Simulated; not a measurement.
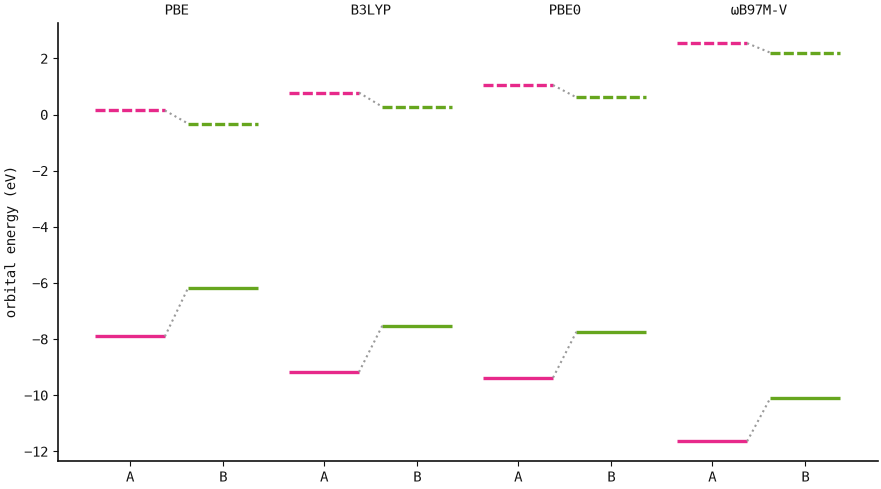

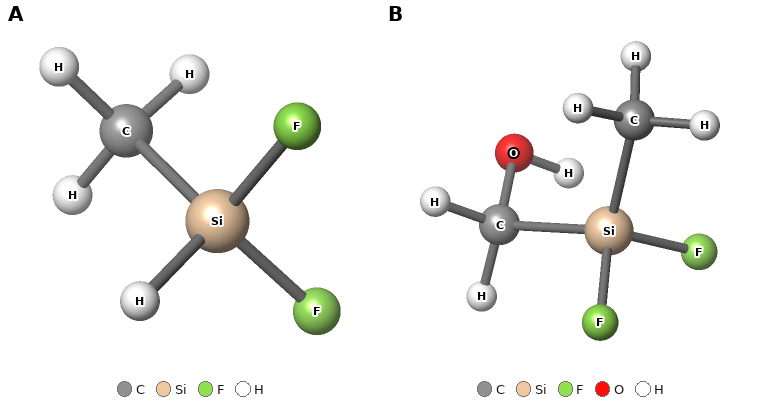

One change: A, CH₄F₂Si (SMILES C[SiH](F)F), becomes B, C₂H₆F₂OSi (SMILES C[Si](F)(F)CO). H on Si is replaced by CH₃O (bound through C). HOMO (solid) and LUMO (dashed) computed in def2-TZVPP at PBE0-D4/def2-TZVP geometries, both minima by their frequencies, gas phase. Empty levels above zero depend strongly on the basis.

What does the change do to HOMO and LUMO?

Answer. PBE: the HOMO rises by 1.74 eV, the LUMO falls by 0.47 eV, and the separation goes from 8.05 to 5.84 eV. B3LYP: the HOMO rises by 1.65 eV, the LUMO falls by 0.50 eV, and the separation goes from 9.95 to 7.80 eV. PBE0: the HOMO rises by 1.63 eV, the LUMO falls by 0.44 eV, and the separation goes from 10.42 to 8.35 eV. ωB97M-V: the HOMO rises by 1.55 eV, the LUMO falls by 0.34 eV, and the separation goes from 14.18 to 12.30 eV.

Do the functionals agree on the effect?

Answer. They agree on the direction for both levels; the HOMO shift lies between 1.55 and 1.74 eV and the LUMO shift between −0.50 and −0.34 eV, while the separations themselves differ by up to 6.5 eV between functionals.

Caveats: one conformer of each flexible molecule.
